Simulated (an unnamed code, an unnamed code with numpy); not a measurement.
# Band extrema and thermoelectric coefficients of AlGaN2 ([0001] superlattice of 3 + 3 bilayers, cell built by hand), part 3 of 3

How do electrons and holes move in AlGaN2 ([0001] superlattice of 3 + 3 bilayers, cell built by hand)? Find the band edges, their curvature and the transport coefficients against doping.

unnamed code; DFT r2SCAN, scalar-relativistic, plane waves, PAW; PAW set soft_1.

So far, gap on the ground-state mesh (eV): step 2 (a first look on a coarse mesh) 3.15; step 3 (rough relaxation) 3.09; step 4 (relaxing the structure) 3.09; step 5 (tight relaxation) 3.09. The relaxed cell has a = 3.144, c = 15.260 Å (conventional setting).

The structure was built from a prototype and need not be the compound's stable phase.

### 6. Bands over the whole zone

Transport needs the bands over the whole zone. They are solved at fixed density on 18×18×4 points, with empty bands.

input.yaml reads:

```yaml
crystal:
  lattice:
    - [3.1444277636, 0.0, 0.0]
    - [-1.5722138818, 2.7231543236, 0.0]
    - [0.0, 0.0, 15.2597500003]
  atoms:
    - { symbol: Ga, position: [0.3333333333, 0.6666666667, -0.0045392151] }
    - { symbol: Ga, position: [0.6666666667, 0.3333333333, 0.1660921982] }
    - { symbol: Ga, position: [0.3333333333, 0.6666666667, 0.3370028975] }
    - { symbol: Al, position: [0.6666666667, 0.3333333333, 0.5034106332] }
    - { symbol: Al, position: [0.3333333333, 0.6666666667, 0.6659386553] }
    - { symbol: Al, position: [0.6666666667, 0.3333333333, 0.8282391615] }
    - { symbol: "N", position: [0.3333333333, 0.6666666667, 0.123729407] }
    - { symbol: "N", position: [0.6666666667, 0.3333333333, 0.2944132383] }
    - { symbol: "N", position: [0.3333333333, 0.6666666667, 0.4657371303] }
    - { symbol: "N", position: [0.6666666667, 0.3333333333, 0.6275768268] }
    - { symbol: "N", position: [0.3333333333, 0.6666666667, 0.7900333637] }
    - { symbol: "N", position: [0.6666666667, 0.3333333333, 0.9523657032] }
kpoints:
  mp_grid: { grid: [9, 9, 2] }
  band_path:
    path:
      - [[0.0, 0.0, 0.0], [0.5, 0.0, 0.0], [0.33333333, 0.33333333, 0.0], [0.0, 0.0, 0.0], [0.0, 0.0, 0.5], [0.5, 0.0, 0.5], [0.33333333, 0.33333333, 0.5], [0.0, 0.0, 0.5]]
      - [[0.5, 0.0, 0.5], [0.5, 0.0, 0.0]]
      - [[0.33333333, 0.33333333, 0.5], [0.33333333, 0.33333333, 0.0]]
    npoints: 8
hamiltonian:
  xc: r2scan
  pseudopotentials: { kind: paw, paw: { folder: soft_1 } }
scf:
  occupations: { method: gaussian, width: 0.01 }
  n_extra_bands: 18
output:
  eigenvalues: true
  boltztrap: { nscf_kmesh: [18, 18, 4] }
basis:
  ecutwfc: 600.0
checkpoint:
  read: start.run
  write: ck
  compress: false
  write_wavefunctions: false
  write_every: 100000
```

Started as:

```sh
> dft run input.yaml --threads 4 --pin off --max-ram 10240MiB --backend cpu --events-out ev --progress --plain --runs-dir out
```

Numbers of over 12 decimals in the logs are rounded to 6 here.

The program printed:

```text
[...]
Crystal: 12 atoms, lattice volume = 130.666 Å³
Basis set: ecut = 600 eV, 4381 PW (Γ), exchange–correlation on 108×108×500 points (64 copies of the dense FFT grid, shifted against one another)
Bands: 57, of which v1, the nominal top of the filled ones, is band 39 counted from 1 (38 counted from 0)
Symmetry: 6 space group operations
[...]
k-points: 24 of 162 (time reversal used)
[...]
SCF iter   2: F=-15314.564535 eV  HF=-15314.564535 eV  |F-HF|=3.64e-12  |Δ(HF+E_count)|=   4.46e-7  Δρ=1.18e-7  dr2=1.42e-11  dr2_τ=2.29e-12  ethr=1.00e-12  ⟨swp⟩=5.7  Hψ=4355  notcnv=0
SCF 1 converged in 2 iterations: F = -15314.564535 eV  dr2 = 1.42e-11
[...]
NSCF: frozen V_eff on 75 k-points
[...]
SCF converged after 2 iterations
Free energy (F): -15314.564535 eV
[...]
Internal energy: -15314.564535 eV  (E = F + TS)
E sigma→0 (E₀):  -15314.564535 eV
Fermi energy:    10.073745 eV
[...]
--- Band table (eV; the first three rows and the last of 24) ---
  k-point 0: bands = [... 35 lower, 8.1723, 8.2630, 8.5275, 8.5275, 11.6200, 13.1884, 13.5053, 13.9594, ... 14 higher]
  k-point 1: bands = [... 35 lower, 8.1779, 8.1779, 8.5263, 8.5263, 11.8902, 12.6876, 13.7510, 14.0550, ... 14 higher]
  k-point 2: bands = [... 35 lower, 7.8314, 7.9969, 8.1696, 8.3892, 12.3587, 13.6745, 14.0259, 14.6170, ... 14 higher]
  k-point 23: bands = [... 35 lower, 6.0088, 6.0427, 7.0502, 7.1255, 14.1365, 14.4020, 15.7190, 15.8760, ... 14 higher]
```

Elapsed: 99 s, on 4 threads of Intel Xeon at 2.50GHz (Skylake/Cascade Lake), shared host; peak memory 1.4 GiB.

Electronic bands along the path, in eV, zero at the Fermi level of the run; v1 is the highest filled band, c1 the lowest empty one:

```csv
point,v4,v3,v2,v1,c1,c2,c3,c4
Γ,-1.90,-1.81,-1.55,-1.55,1.55,3.12,3.43,3.89
M,-3.18,-3.15,-3.14,-2.64,3.21,3.26,4.18,4.24
K,-3.45,-3.41,-3.26,-3.23,3.79,5.13,5.17,5.83
Γ,-1.90,-1.81,-1.55,-1.55,1.55,3.12,3.43,3.89
A,-1.90,-1.90,-1.55,-1.55,1.82,2.61,3.68,3.98
L,-3.49,-3.35,-2.90,-2.70,3.41,3.55,3.70,4.12
H,-4.07,-4.03,-3.02,-2.95,4.06,4.33,5.64,5.80
A,-1.90,-1.90,-1.55,-1.55,1.82,2.61,3.68,3.98
jump to L,-3.49,-3.35,-2.90,-2.70,3.41,3.55,3.70,4.12
M,-3.18,-3.15,-3.14,-2.64,3.21,3.26,4.18,4.24
jump to H,-4.07,-4.03,-3.02,-2.95,4.06,4.33,5.64,5.80
K,-3.45,-3.41,-3.26,-3.23,3.79,5.13,5.17,5.83
```

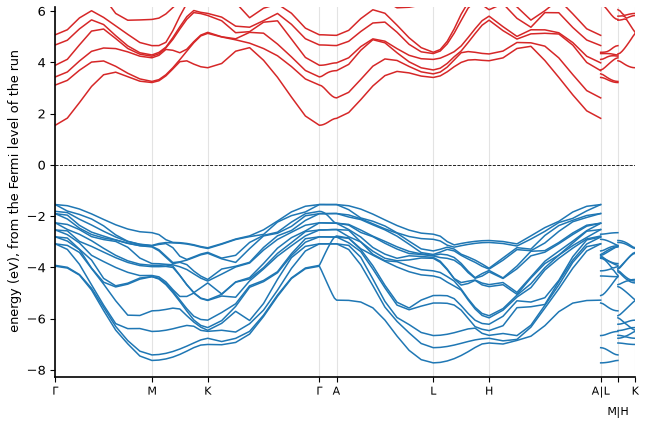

Electronic bands along the path; lines of filled and empty bands in two colours.

The path shows a direct gap of 3.09 eV (valence top at Γ, conduction bottom at Γ).

### 7. Curvature at the band edges

The curvature is taken from levels at small steps around each extremum, in 13 directions and at two step lengths.

Edit input.yaml of step 6 so:

```diff
@@ -20,8 +20,2 @@
   mp_grid: { grid: [9, 9, 2] }
-  band_path:
-    path:
-      - [[0.0, 0.0, 0.0], [0.5, 0.0, 0.0], [0.33333333, 0.33333333, 0.0], [0.0, 0.0, 0.0], [0.0, 0.0, 0.5], [0.5, 0.0, 0.5], [0.33333333, 0.33333333, 0.5], [0.0, 0.0, 0.5]]
-      - [[0.5, 0.0, 0.5], [0.5, 0.0, 0.0]]
-      - [[0.33333333, 0.33333333, 0.5], [0.33333333, 0.33333333, 0.0]]
-    npoints: 8
 hamiltonian:
@@ -34,3 +28,13 @@
   eigenvalues: true
-  boltztrap: { nscf_kmesh: [18, 18, 4] }
+  eigenstates:
+    kpoints:
+      - [0.0, 0.0, 0.0]
+      - [0.00400361, -0.002001805, 0.0]
+      - [0.0, 0.003467228, 0.0]
+      - [0.0, 0.0, 0.019429317]
+      - [0.00283098, 0.00103621, 0.0]
+      - [0.00283098, -0.00386719, 0.0]
+      - [0.00283098, -0.00141549, 0.013738602]
+      - [0.00283098, -0.00141549, -0.013738602]
+      [... 98 more points cut here ...]
 basis:
```

The program printed:

```text
[...]
Crystal: 12 atoms, lattice volume = 130.666 Å³
Basis set: ecut = 600 eV, 4381 PW (Γ), exchange–correlation on 108×108×500 points (64 copies of the dense FFT grid, shifted against one another)
Bands: 57, of which v1, the nominal top of the filled ones, is band 39 counted from 1 (38 counted from 0)
Symmetry: 6 space group operations
[...]
k-points: 24 of 162 (time reversal used)
[...]
SCF iter   2: F=-15314.564535 eV  HF=-15314.564535 eV  |F-HF|=3.64e-12  |Δ(HF+E_count)|=   4.46e-7  Δρ=1.18e-7  dr2=1.42e-11  dr2_τ=2.29e-12  ethr=1.00e-12  ⟨swp⟩=5.7  Hψ=4355  notcnv=0
SCF 1 converged in 2 iterations: F = -15314.564535 eV  dr2 = 1.42e-11
[...]
SCF converged after 2 iterations
Free energy (F): -15314.564535 eV
[...]
Internal energy: -15314.564535 eV  (E = F + TS)
E sigma→0 (E₀):  -15314.564535 eV
Fermi energy:    10.073745 eV
[...]
--- Band table (eV; the first three rows and the last of 24) ---
  k-point 0: bands = [... 35 lower, 8.1723, 8.2630, 8.5275, 8.5275, 11.6200, 13.1884, 13.5053, 13.9594, ... 14 higher]
  k-point 1: bands = [... 35 lower, 8.1779, 8.1779, 8.5263, 8.5263, 11.8902, 12.6876, 13.7510, 14.0550, ... 14 higher]
  k-point 2: bands = [... 35 lower, 7.8314, 7.9969, 8.1696, 8.3892, 12.3587, 13.6745, 14.0259, 14.6170, ... 14 higher]
  k-point 23: bands = [... 35 lower, 6.0088, 6.0427, 7.0502, 7.1255, 14.1365, 14.4020, 15.7190, 15.8760, ... 14 higher]
```

Wall time 66 s (4 threads); peak memory 1.3 GiB; 4.1 min of CPU time.

This step gave:

```
gap                             : 3.092 eV
least direct gap at the extrema : 3.092 eV
```

Principal masses from central differences at 0.008 and 0.03 1/Å; none where several bands meet, where no mass tensor could be fitted or where the gap at the point is too small for a parabola. Band extrema:

```csv
band,point,k1,k2,k3,valleys in the zone,degeneracy,E - E_VBM (eV),direct gap there (eV),m1 (m_e),m2 (m_e),m3 (m_e),DOS mass of one valley (m_e),conductivity mass (m_e),non-parabolicity (1/eV)
conduction,Γ,0,0,0,1,1,3.092,3.092,0.254,0.254,0.299,0.268,0.267,-
valence,Γ,0,0,0,1,2,0,3.092,-,-,-,-,-,-
```

Cartesian directions of the cell. Directional masses, by row:

```csv
band,point,branch from the edge,offset from the edge (eV),m along 100 (m_e),m along 010 (m_e),m along 001 (m_e),m along 110 (m_e),m along 101 (m_e),m along 011 (m_e),m along 111 (m_e)
conduction,Γ,1,0,0.254,0.254,0.299,0.254,0.275,0.275,0.267
valence,Γ,1,0,1.75,1.75,-,1.75,3.4,3.41,2.58
valence,Γ,2,0,0.26,0.26,-,0.26,0.517,0.517,0.389
```

Band alignment, in eV, zero at the valence-band maximum:

```csv
,energy (eV)
conduction Γ,3.09
valence Γ,0.00
valence Γ,0.00
```

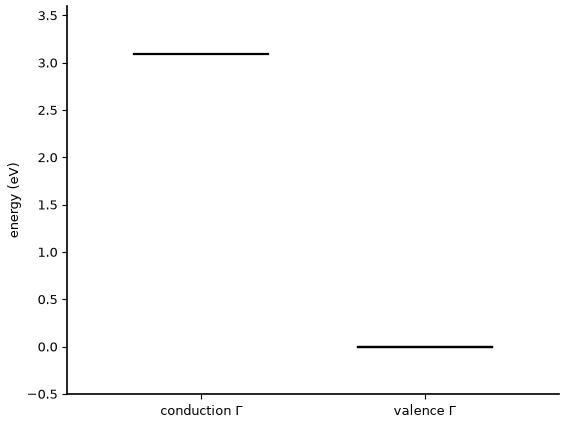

Band alignment.

The refined gap is 3.092 eV, within a few meV of the value on the ground-state mesh.

### 8. Transport from the interpolated bands

Boltzmann transport with one relaxation time: doping only moves the chemical potential, and τ drops out of the Seebeck and Hall coefficients.

This step: DFT r2SCAN, scalar-relativistic, plane waves, PAW; PAW set soft_1 (unnamed code with numpy post-processing).

Numbers from this step:

```yaml
hole_density_of_states_mass_at_300_k: 3.15 m_e, all valleys
electron_density_of_states_mass_at_300_k: 0.277 m_e, all valleys; rough where light
gap_used: 3.092 eV
```

Rigid bands, constant relaxation time; rows that the mesh does not resolve are left out; y agrees with x. Transport, by row, the first 40 of 46 rows:

```csv
T (K),"doping (cm^-3, + holes)",mu - E_VBM (eV),S x (uV/K),S z (uV/K),sigma/tau x (1/(Ω m s)),sigma/tau z (1/(Ω m s)),kappa_e/tau x (W/(m K s)),kappa_e/tau z (W/(m K s)),S² sigma/tau x (W/(m K² s)),S² sigma/tau z (W/(m K² s)),"R_H, B along z (cm³/C)",Lorenz number (1e-8 V²/K²),conductivity mass (m_e),minority/majority carriers,mean S with tau ~ 1/DOS (uV/K)
300,-1.00e21,4.126,-6.6,-8.8,5.10e19,1.84e18,3.82e14,1.82e13,2.21e9,1.43e8,-0.00628,2.51,0.814,6.90e-71,4.2
300,-3.00e20,3.562,-19.3,8.8,2.32e19,4.47e18,1.64e14,3.25e13,8.60e9,3.47e8,-0.0207,2.37,0.499,6.80e-61,-12.2
300,-1.00e20,3.34,-47,-16.2,9.04e18,5.01e18,6.38e13,3.09e13,1.99e10,1.32e9,-0.0623,2.29,0.366,1.10e-56,-12.3
300,-3.00e19,3.209,-86.4,-76.8,2.97e18,2.22e18,1.98e13,1.35e13,2.22e10,1.31e10,-0.208,2.17,0.311,5.70e-54,-50.4
300,-3.00e18,3.095,-238.6,-235,3.14e17,2.48e17,1.83e12,1.35e12,1.79e10,1.37e10,-2.09,1.91,0.289,4.80e-51,-194.6
300,-1.00e18,3.061,-328.6,-325.6,1.05e17,8.33e16,6.01e11,4.46e11,1.14e10,8.83e9,-6.28,1.87,0.287,5.20e-50,-281.6
300,-1.00e17,3,-524.8,-522.1,1.06e16,8.36e15,5.96e10,4.43e10,2.91e9,2.28e9,-62.8,1.85,0.287,5.70e-48,-476.3
300,1.00e17,0.1873,794.3,825.2,2.78e15,3.34e13,1.19e10,1.77e8,1.76e9,22800000,121,1.42,1.51,5.70e-48,791.1
300,1.00e18,0.1277,595.9,626.8,2.78e16,3.35e14,1.19e11,1.77e9,9.89e9,1.31e8,12.1,1.43,1.51,5.70e-50,592.7
300,3.00e18,0.0991,501.2,532.2,8.35e16,1.00e15,3.57e11,5.32e9,2.10e10,2.85e8,4.02,1.43,1.51,6.30e-51,498
300,1.00e19,0.0673,397.4,428.5,2.78e17,3.36e15,1.20e12,1.78e10,4.40e10,6.18e8,1.2,1.44,1.51,5.50e-52,394.1
300,3.00e19,0.037,302.5,334,8.36e17,1.02e16,3.67e12,5.43e10,7.65e10,1.14e9,0.399,1.46,1.51,5.70e-53,299
300,1.00e20,-0.0012,198.5,230.1,2.79e18,3.60e16,1.30e13,1.92e11,1.10e11,1.91e9,0.117,1.56,1.51,3.90e-54,194.1
300,3.00e20,-0.0528,106.9,131.6,8.27e18,1.26e17,4.49e13,7.10e11,9.46e10,2.18e9,0.0368,1.81,1.52,1.80e-55,99.4
300,1.00e21,-0.1815,36,90.6,2.48e19,4.57e17,1.70e14,6.44e12,3.21e10,3.75e9,0.00836,2.31,1.69,3.60e-58,25.9
600,-1.00e21,4.121,-13.5,-54.7,5.13e19,2.39e18,7.54e14,6.24e13,9.41e9,7.16e9,-0.00626,2.49,0.805,6.80e-36,4.8
600,-3.00e20,3.559,-38.5,14.6,2.28e19,4.45e18,3.09e14,6.08e13,3.39e10,9.49e8,-0.0209,2.26,0.507,1.20e-30,-22.7
600,-1.00e20,3.328,-86.9,-37.2,8.83e18,4.36e18,1.14e14,4.24e13,6.66e10,6.04e9,-0.0627,2.04,0.384,3.10e-28,-39.8
600,-3.00e19,3.188,-154.1,-124.8,2.86e18,1.92e18,3.53e13,1.69e13,6.79e10,3.00e10,-0.209,1.9,0.332,1.60e-26,-98.1
600,-1.00e19,3.103,-233.7,-211.3,9.83e17,7.04e17,1.16e13,6.00e12,5.37e10,3.14e10,-0.627,1.82,0.317,2.40e-25,-177.4
600,-3.00e18,3.03,-331.5,-311.5,2.98e17,2.18e17,3.44e12,1.83e12,3.28e10,2.11e10,-2.09,1.78,0.312,3.30e-24,-274.5
600,-1.00e18,2.97,-424.4,-405,9.98e16,7.32e16,1.14e12,6.12e11,1.80e10,1.20e10,-6.28,1.77,0.31,3.20e-23,-367
600,-1.00e17,2.85,-622,-603,9.99e15,7.34e15,1.14e11,6.13e10,3.86e9,2.67e9,-62.8,1.76,0.309,3.20e-21,-564.4
600,1.00e17,0.4106,851.6,933.6,2.69e15,4.65e13,2.33e10,1.04e9,1.95e9,40500000,108,1.46,1.56,3.30e-21,839.4
600,1.00e18,0.2914,653.2,735.3,2.69e16,4.65e14,2.33e11,1.04e10,1.15e10,2.52e8,10.8,1.46,1.56,3.30e-23,641
600,3.00e18,0.2344,558.5,640.7,8.07e16,1.40e15,6.99e11,3.12e10,2.52e10,5.74e8,3.61,1.46,1.56,3.60e-24,546.3
600,1.00e19,0.1715,454.8,537.2,2.69e17,4.68e15,2.34e12,1.04e11,5.56e10,1.35e9,1.08,1.47,1.56,3.20e-25,442.4
600,3.00e19,0.1129,360.1,443.3,8.06e17,1.42e16,7.07e12,3.19e11,1.05e11,2.78e9,0.359,1.48,1.56,3.40e-26,347.5
600,1.00e20,0.044,256.4,342.6,2.67e18,4.89e16,2.43e13,1.13e12,1.76e11,5.74e9,0.106,1.54,1.57,2.70e-27,243
600,3.00e20,-0.033,163.2,260.1,7.88e18,1.63e17,7.89e13,4.01e12,2.10e11,1.10e10,0.0336,1.69,1.59,2.00e-28,147.2
600,1.00e21,-0.1734,76.8,218.9,2.39e19,9.21e17,3.11e14,1.80e13,1.41e11,4.41e10,0.00812,2.19,1.73,4.10e-30,49.3
900,-3.00e20,3.554,-57,13,2.24e19,4.36e18,4.25e14,7.74e13,7.25e10,7.34e8,-0.021,2.1,0.517,1.80e-20,-33.3
900,-1.00e20,3.31,-119.1,-57.7,8.57e18,3.74e18,1.51e14,4.38e13,1.22e11,1.24e10,-0.063,1.84,0.405,1.30e-18,-67.9
900,-3.00e19,3.151,-201.2,-154.8,2.74e18,1.59e18,4.67e13,1.61e13,1.11e11,3.82e10,-0.21,1.72,0.358,3.30e-17,-139.2
900,-1.00e19,3.045,-287.5,-246.7,9.36e17,5.83e17,1.56e13,5.70e12,7.73e10,3.55e10,-0.63,1.67,0.344,3.90e-16,-224
900,-3.00e18,2.943,-388.1,-349.2,2.83e17,1.80e17,4.68e12,1.75e12,4.26e10,2.20e10,-2.1,1.65,0.34,4.80e-15,-324.1
900,-1.00e18,2.856,-481.8,-443.5,9.46e16,6.07e16,1.56e12,5.85e11,2.20e10,1.19e10,-6.3,1.65,0.338,4.40e-14,-417.6
900,-1.00e17,2.676,-679.8,-641.8,9.47e15,6.10e15,1.56e11,5.86e10,4.38e9,2.51e9,-63,1.64,0.338,4.50e-12,-615.6
900,1.00e17,0.6499,892.2,1038,2.55e15,7.66e13,3.67e10,2.44e9,2.03e9,82500000,99.2,1.63,1.63,4.50e-12,867.6
900,1.00e18,0.4713,693.7,839.4,2.55e16,7.67e14,3.67e11,2.45e10,1.23e10,5.40e8,9.92,1.63,1.63,4.50e-14,669.2
```

Mean of the diagonal. Seebeck coefficient against p-type doping:

```csv
p-type doping (cm^-3),300 K (μV/K),600 K (μV/K),900 K (μV/K)
1.0e17,805,879,941
1.0e18,606,681,742
3.0e18,512,586,648
1.0e19,408,482,544
3.0e19,313,388,450
1.0e20,209,285,347
3.0e20,115,196,255
1.0e21,54.2,124,163
```

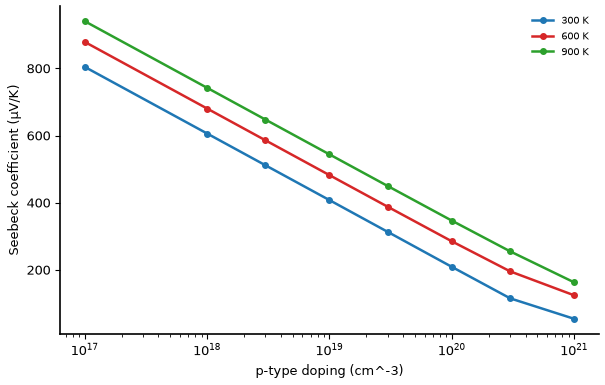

Seebeck coefficient, plotted against p-type doping.

Density of states against energy, zero at the valence-band maximum; read off at these points:

```csv
energy (eV),density of states (states/eV/cell)
-1.50,13.0
-1.42,13.7
-1.00,5.59
-0.50,2.46
0.00,0.341
0.50,0
1.00,0
1.50,0
2.00,0
2.50,0
3.00,0
3.50,0.132
4.00,0.179
4.50,0.316
```

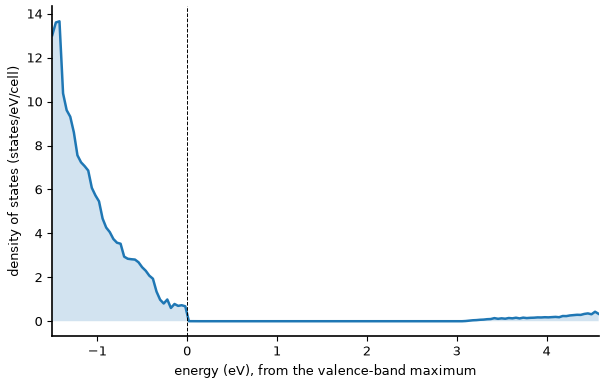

Density of states, plotted against energy.

Settings: bands on 18×18×4 points, 787 star functions (5 a point), sums on 105×105×20; no shift of the gap.

The thermal density-of-states mass of electrons, 0.28 mₑ, agrees with 0.27 mₑ from the curvature and the valley count.

### 9. Summary of results

```
gap                                                      : 3.092 eV, direct
valence-band maximum                                     : Γ
conduction-band minimum                                  : Γ
electron masses (mₑ)                                     : 0.254, 0.254, 0.299
hole masses along [100], from the top branch down (mₑ)   : 1.75, 0.26
hole masses along [001], from the top branch down (mₑ)   : 
Seebeck coefficient at 300 K, p-type 1e19 cm⁻³ (x, y, z) : 397, 397, 428 µV/K
```

What this shows: AlGaN2 ([0001] superlattice of 3 + 3 bilayers, cell built by hand) has a direct gap of 3.09 eV at this level, from Γ to Γ, with conductivity masses of 0.27 mₑ (from the curvature) for electrons and 1.5 mₑ (thermal average) for holes. The valence top is 2-fold degenerate, so holes have several branches whose masses depend on direction. At 1e20 cm⁻³ and 300 K the power factor over τ is larger for holes, by a factor of 5.4; equal relaxation times are assumed, which favours heavy bands. Between 1e17 and 1e18 cm⁻³ the Seebeck coefficient of holes falls by 198 µV/K, the (k/e) ln 10 = 198 µV/K a decade of a non-degenerate gas. At 300 K and 1e18 cm⁻³ the holes give a Lorenz number of 1.43e-8 V²/K², against 1.86e-8 for one parabolic band: bands that are flat along one direction or narrow against kT pull it down (1.49e-8 in two dimensions). Semilocal functionals usually give gaps that are too small, and light masses that are too light along with them. Spin–orbit coupling is left out, which can shift and split bands of the heavier elements. The PAW files were made for PBE, whichever functional acts on the valence electrons. The cell was built by hand with ideal stacking and relaxed free-standing, without a substrate.

[Launcher and loader lines and one remark on files are left out of these logs.]

[Logs are printed without paths, hosts, clocks, repeated set-up lines and the standing remarks that a program may print on its own settings, such as how far it seeks lower states.]

[Hosts, paths, dates, database ids (printed as entryN), source tags and the programs' standing remarks are cut or masked in the printed files.]
